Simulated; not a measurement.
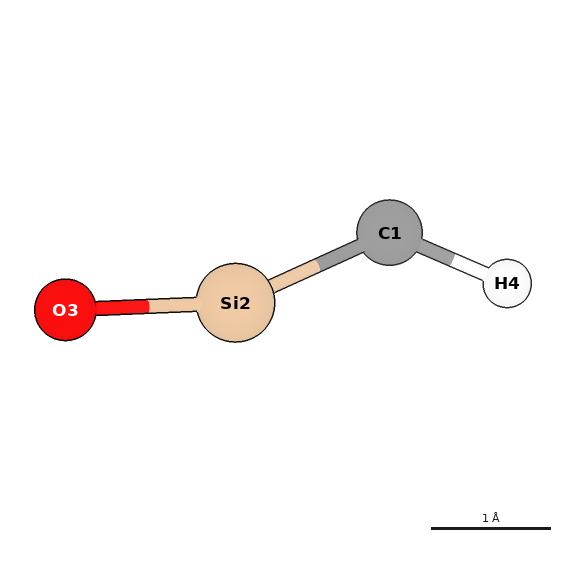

The atoms are numbered. The species has charge −1 and is a spin singlet. The geometry was computed by an optimisation with PBE0-D4/def2-TZVPD. No frequency run is at hand to confirm it as a minimum.

Q: How are the neighbours of atom 2 arranged?

A: Si2 has 2 neighbours (C1 at 1.66, O3 at 1.55 Å); the arrangement is bent.

Q: What is the geometry at C1?

A: C1 has 2 neighbours (Si2 at 1.66, H4 at 1.09 Å); the arrangement is bent.

Time and hardware: the PBE0-D4/def2-TZVPD run behind this (4 atoms in its input) needed 14 s of wall time on 2 threads of Arm Neoverse V1. The host was shared, so the time is rough. The program was a development build.
